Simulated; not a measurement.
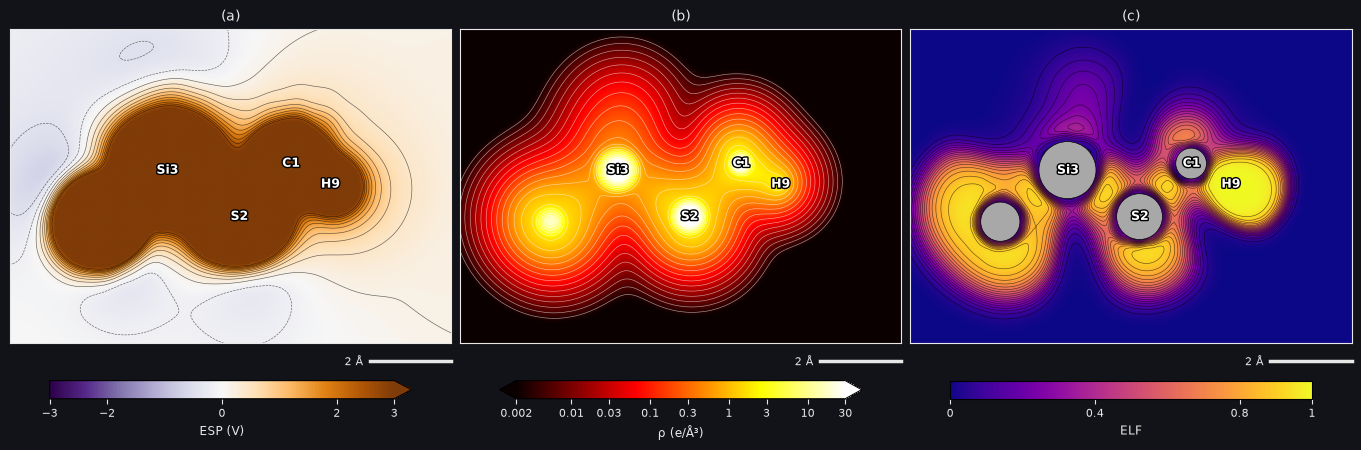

Figure. C$_{2}$H$_{6}$Cl$_{2}$S$_{2}$Si (SMILES CS[Si](Cl)(Cl)SC). (a) electrostatic potential; (b) electron density; (c) electron localisation function on the plane of atoms S2, C1 and H9. Grey discs cover the atomic cores in the ELF map.

Geometry: PBE0-D4/def2-TZVP.

Computed with RKS PBE0-D4/def2-TZVPP.

Input

```
crystal:
  periodic: [false, false, false]
  atoms:
    - {symbol: C, position_ang: [-1.916359, 1.625215, 0.685445]}
    - {symbol: S, position_ang: [-0.183465, 1.150410, 0.949870]}
    - {symbol: Si, position_ang: [0.312404, 0.337418, -0.925940]}
    - {symbol: Cl, position_ang: [0.431351, 1.765086, -2.383262]}
    - {symbol: Cl, position_ang: [-1.153196, -0.984022, -1.505070]}
    - {symbol: S, position_ang: [2.199086, -0.575319, -0.812063]}
    - {symbol: C, position_ang: [1.816002, -1.928320, 0.341669]}
    - {symbol: H, position_ang: [-1.996693, 2.364935, -0.109857]}
    - {symbol: H, position_ang: [-2.256042, 2.067617, 1.621200]}
    - {symbol: H, position_ang: [-2.524689, 0.752786, 0.453959]}
    - {symbol: H, position_ang: [1.471394, -1.541378, 1.298884]}
    - {symbol: H, position_ang: [2.749160, -2.471491, 0.486177]}
    - {symbol: H, position_ang: [1.071547, -2.597734, -0.086214]}
basis:
  gaussian: {orbitals: def2-TZVPP}
hamiltonian: {xc: pbe0, dispersion: d4}
output: {orbitals: {seedname: orbitals}}
```

Run with:

```sh
dft run in.yaml --threads 2 --pin off --events-out ev --progress --plain --max-ram 32768MiB --backend cuda --devices 0, --max-vram 18GiB
```

> Interpret the plot.

The plane passes through C, S, Si and H nuclei. C–S (1.82 Å): ρ is about 1.2 e/Å³ halfway; the ELF peaks at about 0.90 between the atoms, as expected for a shared electron pair. Si–S (2.10 Å): ρ at the midpoint is about 0.9 e/Å³; the ELF peaks at about 0.90 between the atoms: localised, covalent bonding. C–H (1.09 Å): ρ at the midpoint is about 2 e/Å³; the ELF climbs to about 1 towards the hydrogen, as it does in any bond to H; a covalent bond by its length. The ELF also peaks beside S6 and S2, away from the bonds: lone-pair regions. Outside the dense part of the molecule the potential is most negative (−0.7 V) near S6, which lies off the plane.

The PBE0-D4/def2-TZVPP single point behind this (13 atoms in its input) took 9 s (wall time) on one NVIDIA H100 GPU, with 2 threads of AMD EPYC 7R13. The host and GPU were shared, and the program was a development build.
